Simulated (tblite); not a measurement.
# Run report: C$_{3}$HN$_{5}$S, geometry relaxation

System: C$_{3}$HN$_{5}$S.
Method: GFN2-xTB geometry optimisation, gas phase (tblite 0.8.0).

It belongs to a series of runs on one base structure; here: CH replaced by N.

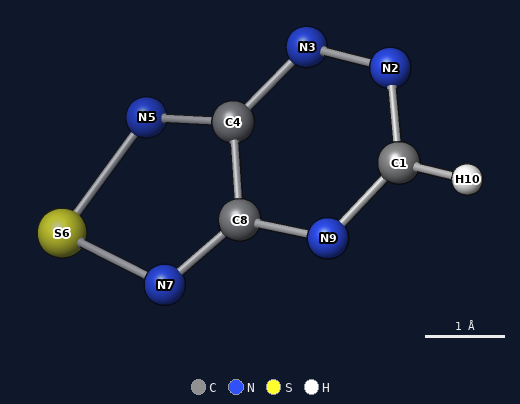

The input geometry (ball-and-stick view, seen at a tilt; atoms are numbered from 1 in the order of the input). Bond lengths as drawn: C–C 1.36 Å, C–H 1.08 Å, C–N 1.29 to 1.39 Å, N–N 1.34 Å and N–S 1.80 to 1.83 Å.

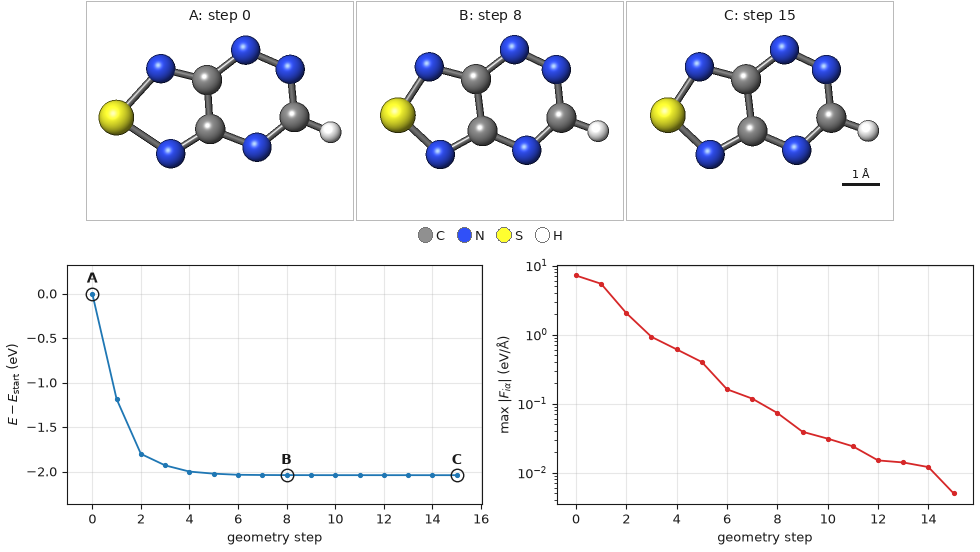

Frames of the relaxation (ball-and-stick view, seen on its broad side) above the curves, on which the letters mark them (steps are counted from 0).

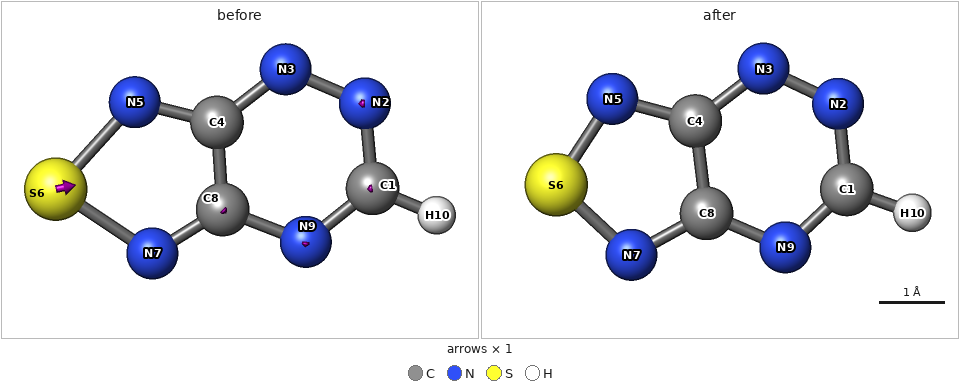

Before (left) and after (right) the relaxation, at one scale (ball-and-stick view, seen on its broad side). The pink arrows give the displacements, at true length. The largest move after the best rigid fit is that of S6, 0.33 Å. Largest moves by element: S 0.33 Å, N 0.11 Å, C 0.09 Å, H 0.08 Å. Distances before and after: N5–S6 1.827 → 1.596 Å, S6–N7 1.805 → 1.598 Å, C4–C8 1.359 → 1.448 Å, N2–N3 1.339 → 1.282 Å. Among the angles that change: N5–S6–N7 81.5° → 100.0°, C4–N5–S6 118.3° → 108.1°, C1–N9–C8 119.9° → 113.3°. After 15 geometry steps the energy has fallen by 2.041 eV. Largest force component: 7.2 eV/Å at the start, 0.005 eV/Å at the end. (Atoms are counted from 1 in the order of the input.)

The input that produced these results follows, with the program's output.

## Input file
```
{"job": {"kind": "relax", "xc": "GFN2-xTB", "basis": "xTB"}, "charge": 0, "multiplicity": 1}
C     -1.818700    -0.257800    -0.236700
N     -1.707500     1.025300     0.089200
N     -0.488200     1.518700     0.341200
C      0.581300     0.704500     0.220400
N      1.849400     0.987200     0.428000
S      3.082700    -0.340000     0.196300
N      1.595100    -1.288300    -0.184600
C      0.502500    -0.612300    -0.107600
N     -0.780200    -1.081700    -0.346600
H     -2.807600    -0.650800    -0.422000
```

The first line tells a small driver script what to run in tblite; the rest is the geometry in Å.

Run as:
```bash
OMP_NUM_THREADS=1 python <driver script> task.json out
```

## Log
```
step      E/eV     max force
  0    -671.10330    7.285
  1    -672.28776    5.528
  2    -672.90468    2.249
  3    -673.03403    0.936
  4    -673.10350    0.661
  5    -673.12699    0.503
  6    -673.13959    0.182
  7    -673.14204    0.122
  8    -673.14327    0.076
  9    -673.14353    0.042
 10    -673.14371    0.032
 11    -673.14380    0.028
 12    -673.14385    0.019
 13    -673.14388    0.022
 14    -673.14391    0.015
 15    -673.14392    0.006
```

## Trajectory as extended XYZ (Å, eV, eV/Å), 16 frames, from step=0 to step=15
```
10
Properties=species:S:1:pos:R:3:forces:R:3 step=0 energy=-671.10330
C    -1.8187   -0.2578   -0.2367    1.6700  -0.4500  -0.0200
N    -1.7075    1.0253    0.0892    2.8500   0.8150   0.5770
N    -0.4882    1.5187    0.3412   -1.7740  -1.3220  -0.6090
C     0.5813    0.7045    0.2204    1.6240   3.3570   1.1650
N     1.8494    0.9872    0.4280    2.7790   1.2340   0.4860
S     3.0827   -0.3400    0.1963   -7.1740   1.2210  -0.3300
N     1.5951   -1.2883   -0.1846    2.5060  -1.0720  -0.0130
C     0.5025   -0.6123   -0.1076   -2.8910  -3.9160  -1.3860
N    -0.7802   -1.0817   -0.3466    0.2760   0.1300   0.1300
H    -2.8076   -0.6508   -0.4220    0.1340   0.0030   0.0000
10
Properties=species:S:1:pos:R:3:forces:R:3 step=1 energy=-672.28776
C    -1.7948   -0.2642   -0.2370    0.1360   0.3090   0.0420
N    -1.6667    1.0369    0.0974    0.2080  -0.8500  -0.1440
N    -0.5135    1.4998    0.3325    1.0990   0.4360   0.1720
C     0.6044    0.7524    0.2370    1.2840  -0.8620   0.0350
N     1.8891    1.0048    0.4350    1.1350   0.7530   0.2210
S     2.9803   -0.3226    0.1916   -5.4430   0.9340  -0.2450
N     1.6309   -1.3036   -0.1848    0.3160  -0.1380   0.0170
C     0.4612   -0.6683   -0.1274    1.0340   0.3920   0.0840
N    -0.7763   -1.0798   -0.3448   -0.3920  -1.1850  -0.2810
H    -2.8056   -0.6508   -0.4220    0.6230   0.2110   0.0990
10
Properties=species:S:1:pos:R:3:forces:R:3 step=2 energy=-672.90468
C    -1.7811   -0.2609   -0.2363    0.1440  -0.2670  -0.0580
N    -1.6438    1.0252    0.0983   -0.3600  -0.4360  -0.1370
N    -0.5031    1.4999    0.3319    2.0500   0.8330   0.4030
C     0.6409    0.7572    0.2454   -0.7780  -1.4450  -0.3920
N     1.9302    1.0280    0.4426   -0.3520   0.4130   0.0300
S     2.8237   -0.2958    0.1845   -0.7250   0.4470   0.0620
N     1.6537   -1.3134   -0.1845   -1.1070  -0.1850  -0.1420
C     0.4629   -0.6862   -0.1349    0.3530   1.5180   0.3860
N    -0.7823   -1.1028   -0.3496    0.2230  -1.1020  -0.2470
H    -2.7922   -0.6465   -0.4200    0.5520   0.2240   0.0950
10
Properties=species:S:1:pos:R:3:forces:R:3 step=3 energy=-673.03403
C    -1.7744   -0.2661   -0.2372    0.4480  -0.0980   0.0310
N    -1.6417    1.0202    0.0977    0.5980  -0.0400   0.0510
N    -0.4756    1.5094    0.3366    0.5160   0.2390   0.1080
C     0.6338    0.7434    0.2424   -0.4650  -0.7340  -0.2090
N     1.9327    1.0381    0.4445   -0.7700   0.0370  -0.0920
S     2.7907   -0.2852    0.1845    0.0910   0.1940   0.0680
N     1.6434   -1.3192   -0.1867   -0.9260   0.1230  -0.0520
C     0.4612   -0.6730   -0.1326   -0.1090   0.7610   0.1820
N    -0.7783   -1.1201   -0.3532    0.2240  -0.6380  -0.1510
H    -2.7830   -0.6429   -0.4185    0.3960   0.1570   0.0630
10
Properties=species:S:1:pos:R:3:forces:R:3 step=4 energy=-673.10350
C    -1.7607   -0.2704   -0.2368    0.5310  -0.1780   0.0260
N    -1.6250    1.0185    0.0991    0.5640   0.0270   0.0660
N    -0.4569    1.5167    0.3400   -0.1610   0.0230  -0.0120
C     0.6225    0.7254    0.2378   -0.0650   0.2830   0.0680
N     1.9185    1.0431    0.4434   -0.6100  -0.2210  -0.1290
S     2.7763   -0.2764    0.1857    0.0470  -0.0550  -0.0050
N     1.6214   -1.3192   -0.1886   -0.2410   0.3760   0.0740
C     0.4556   -0.6550   -0.1289   -0.3570  -0.3820  -0.1120
N    -0.7718   -1.1398   -0.3576   -0.0480  -0.0310  -0.0350
H    -2.7711   -0.6383   -0.4166    0.3390   0.1570   0.0580
10
Properties=species:S:1:pos:R:3:forces:R:3 step=5 energy=-673.12699
C    -1.7482   -0.2749   -0.2364    0.2320   0.0220   0.0450
N    -1.6126    1.0171    0.1001    0.3400   0.0040   0.0400
N    -0.4502    1.5208    0.3416   -0.3240   0.0550  -0.0190
C     0.6181    0.7230    0.2372   -0.0780   0.3000   0.0650
N     1.9052    1.0419    0.4412   -0.2590  -0.1230  -0.0640
S     2.7687   -0.2739    0.1858    0.0800  -0.0760  -0.0110
N     1.6106   -1.3132   -0.1880    0.0270   0.1690   0.0470
C     0.4496   -0.6545   -0.1293   -0.2860  -0.4000  -0.1070
N    -0.7710   -1.1476   -0.3598   -0.0230  -0.0970  -0.0470
H    -2.7611   -0.6339   -0.4149    0.2920   0.1470   0.0530
10
Properties=species:S:1:pos:R:3:forces:R:3 step=6 energy=-673.13959
C    -1.7375   -0.2762   -0.2352    0.1130   0.0300   0.0280
N    -1.6003    1.0150    0.1011   -0.1090  -0.0090  -0.0030
N    -0.4499    1.5262    0.3429   -0.1340   0.1230   0.0140
C     0.6127    0.7244    0.2373   -0.0910   0.0850   0.0080
N     1.8928    1.0397    0.4389    0.0450  -0.0070  -0.0010
S     2.7641   -0.2733    0.1857    0.0370  -0.0300  -0.0070
N     1.6038   -1.3074   -0.1871    0.1610  -0.0620   0.0030
C     0.4421   -0.6591   -0.1307   -0.0460  -0.1330  -0.0220
N    -0.7708   -1.1569   -0.3628   -0.1090  -0.1040  -0.0510
H    -2.7482   -0.6279   -0.4126    0.1330   0.1080   0.0310
10
Properties=species:S:1:pos:R:3:forces:R:3 step=7 energy=-673.14204
C    -1.7335   -0.2762   -0.2346   -0.0090   0.0290   0.0130
N    -1.5999    1.0144    0.1012   -0.1180   0.0300   0.0080
N    -0.4517    1.5293    0.3434   -0.0750   0.0760   0.0050
C     0.6103    0.7257    0.2374   -0.0550  -0.0080  -0.0090
N     1.8910    1.0392    0.4384    0.0450  -0.0030   0.0000
S     2.7640   -0.2736    0.1856    0.0130   0.0120   0.0010
N     1.6049   -1.3072   -0.1868    0.0770  -0.0680  -0.0050
C     0.4402   -0.6617   -0.1312    0.0330  -0.0610  -0.0010
N    -0.7726   -1.1603   -0.3641    0.0160  -0.0950  -0.0340
H    -2.7437   -0.6251   -0.4117    0.0730   0.0880   0.0210
10
Properties=species:S:1:pos:R:3:forces:R:3 step=8 energy=-673.14327
C    -1.7317   -0.2756   -0.2340    0.0320  -0.0050   0.0060
N    -1.6018    1.0150    0.1015   -0.0730   0.0180   0.0090
N    -0.4544    1.5322    0.3437    0.0080  -0.0060  -0.0090
C     0.6080    0.7263    0.2373   -0.0260  -0.0390  -0.0090
N     1.8905    1.0385    0.4380   -0.0140  -0.0050  -0.0060
S     2.7644   -0.2735    0.1856   -0.0080   0.0260   0.0030
N     1.6067   -1.3081   -0.1868    0.0220  -0.0460  -0.0040
C     0.4399   -0.6645   -0.1315    0.0550   0.0050   0.0130
N    -0.7729   -1.1639   -0.3655    0.0210   0.0050  -0.0060
H    -2.7399   -0.6217   -0.4108   -0.0170   0.0470   0.0040
10
Properties=species:S:1:pos:R:3:forces:R:3 step=9 energy=-673.14353
C    -1.7308   -0.2755   -0.2337   -0.0050   0.0010   0.0040
N    -1.6034    1.0154    0.1017   -0.0100   0.0090   0.0120
N    -0.4551    1.5325    0.3435    0.0000  -0.0240  -0.0140
C     0.6072    0.7260    0.2372   -0.0110  -0.0380  -0.0070
N     1.8903    1.0383    0.4379   -0.0290  -0.0040  -0.0080
S     2.7647   -0.2732    0.1856   -0.0120   0.0240   0.0020
N     1.6076   -1.3091   -0.1868    0.0070  -0.0180   0.0020
C     0.4407   -0.6652   -0.1314    0.0340  -0.0020   0.0070
N    -0.7727   -1.1642   -0.3658    0.0390   0.0160  -0.0010
H    -2.7397   -0.6204   -0.4106   -0.0130   0.0370   0.0020
10
Properties=species:S:1:pos:R:3:forces:R:3 step=10 energy=-673.14371
C    -1.7303   -0.2755   -0.2335   -0.0040   0.0000   0.0040
N    -1.6045    1.0159    0.1021    0.0200  -0.0120   0.0080
N    -0.4556    1.5323    0.3431    0.0070  -0.0260  -0.0120
C     0.6064    0.7251    0.2370   -0.0010  -0.0180  -0.0010
N     1.8895    1.0380    0.4376   -0.0310   0.0030  -0.0060
S     2.7645   -0.2725    0.1857   -0.0020   0.0130   0.0010
N     1.6085   -1.3101   -0.1868    0.0070   0.0050   0.0070
C     0.4418   -0.6658   -0.1313    0.0070  -0.0100   0.0020
N    -0.7718   -1.1641   -0.3660    0.0090   0.0230  -0.0010
H    -2.7396   -0.6187   -0.4104   -0.0120   0.0220  -0.0010
10
Properties=species:S:1:pos:R:3:forces:R:3 step=11 energy=-673.14380
C    -1.7301   -0.2755   -0.2333   -0.0100   0.0010   0.0040
N    -1.6048    1.0158    0.1024    0.0240  -0.0130   0.0060
N    -0.4557    1.5318    0.3427    0.0050  -0.0150  -0.0080
C     0.6060    0.7243    0.2369    0.0050  -0.0080   0.0010
N     1.8886    1.0380    0.4374   -0.0120   0.0080  -0.0030
S     2.7644   -0.2719    0.1857    0.0020   0.0100   0.0010
N     1.6091   -1.3106   -0.1867    0.0090   0.0120   0.0080
C     0.4425   -0.6662   -0.1311   -0.0090  -0.0140  -0.0010
N    -0.7713   -1.1637   -0.3662   -0.0060   0.0070  -0.0060
H    -2.7398   -0.6174   -0.4103   -0.0080   0.0130  -0.0020
10
Properties=species:S:1:pos:R:3:forces:R:3 step=12 energy=-673.14385
C    -1.7300   -0.2755   -0.2331   -0.0070  -0.0020   0.0030
N    -1.6046    1.0156    0.1027    0.0110  -0.0080   0.0050
N    -0.4555    1.5313    0.3424    0.0080  -0.0030  -0.0040
C     0.6058    0.7237    0.2368    0.0050  -0.0010   0.0020
N     1.8879    1.0381    0.4372    0.0030   0.0090  -0.0010
S     2.7643   -0.2714    0.1857    0.0090   0.0070   0.0010
N     1.6095   -1.3106   -0.1864    0.0060   0.0100   0.0070
C     0.4427   -0.6667   -0.1310   -0.0110  -0.0120  -0.0010
N    -0.7711   -1.1635   -0.3664   -0.0150  -0.0070  -0.0100
H    -2.7400   -0.6164   -0.4103   -0.0080   0.0070  -0.0030
10
Properties=species:S:1:pos:R:3:forces:R:3 step=13 energy=-673.14388
C    -1.7302   -0.2755   -0.2329   -0.0040  -0.0040   0.0020
N    -1.6043    1.0153    0.1030   -0.0010  -0.0010   0.0040
N    -0.4552    1.5309    0.3420    0.0050   0.0050  -0.0010
C     0.6057    0.7231    0.2368    0.0050   0.0000   0.0020
N     1.8875    1.0384    0.4370    0.0120   0.0060   0.0000
S     2.7644   -0.2708    0.1858    0.0080   0.0060   0.0010
N     1.6099   -1.3105   -0.1862    0.0040   0.0050   0.0050
C     0.4427   -0.6672   -0.1310   -0.0080  -0.0070   0.0010
N    -0.7713   -1.1635   -0.3668   -0.0130  -0.0140  -0.0110
H    -2.7403   -0.6156   -0.4103   -0.0080   0.0030  -0.0030
10
Properties=species:S:1:pos:R:3:forces:R:3 step=14 energy=-673.14391
C    -1.7303   -0.2756   -0.2327   -0.0010  -0.0050   0.0010
N    -1.6040    1.0150    0.1034   -0.0070   0.0020   0.0030
N    -0.4549    1.5306    0.3417    0.0030   0.0080   0.0000
C     0.6058    0.7227    0.2368    0.0010   0.0020   0.0020
N     1.8873    1.0387    0.4369    0.0110   0.0020  -0.0010
S     2.7646   -0.2702    0.1859    0.0060   0.0020   0.0010
N     1.6103   -1.3103   -0.1858   -0.0010   0.0000   0.0020
C     0.4425   -0.6678   -0.1309   -0.0020   0.0000   0.0020
N    -0.7716   -1.1637   -0.3673   -0.0050  -0.0120  -0.0080
H    -2.7408   -0.6148   -0.4104   -0.0060   0.0000  -0.0020
10
Properties=species:S:1:pos:R:3:forces:R:3 step=15 energy=-673.14392
C    -1.7305   -0.2757   -0.2326    0.0010  -0.0040   0.0010
N    -1.6040    1.0150    0.1036   -0.0040   0.0010   0.0030
N    -0.4547    1.5306    0.3416   -0.0010   0.0050  -0.0010
C     0.6058    0.7226    0.2369    0.0010   0.0020   0.0010
N     1.8874    1.0389    0.4368    0.0050  -0.0010  -0.0010
S     2.7648   -0.2700    0.1859    0.0010   0.0000   0.0000
N     1.6105   -1.3102   -0.1857   -0.0010  -0.0020   0.0010
C     0.4424   -0.6680   -0.1308    0.0010   0.0030   0.0030
N    -0.7719   -1.1640   -0.3677    0.0010  -0.0040  -0.0050
H    -2.7411   -0.6145   -0.4105   -0.0030   0.0000  -0.0020
```

## Key numbers

| quantity | value |
| --- | --- |
| outcome | converged |
| total energy | −673.1439 eV |
| hardware | 1 CPU thread, shared host |
| peak memory | 0.18 GiB |

The GFN2-xTB geometry optimisation behind this (10 atoms in its input) took 0.07 s of wall time on one thread of Arm Neoverse V2. The machine was shared, so the time is rough.
